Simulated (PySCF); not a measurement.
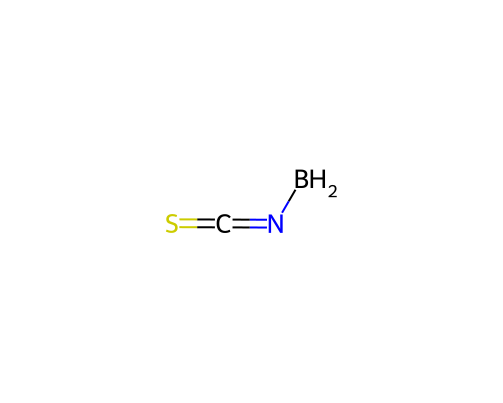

The picture comes from a calculation with PySCF.

2D structure.

Give its SMILES.

Answer. BN=C=S

Give the formula, hydrogens included.

Answer. CH2BNS.

The PBE0-D3(BJ)/def2-SVP geometry optimisation behind this (6 atoms in its input) took 6.1 s of wall time on one thread (processor not recorded).
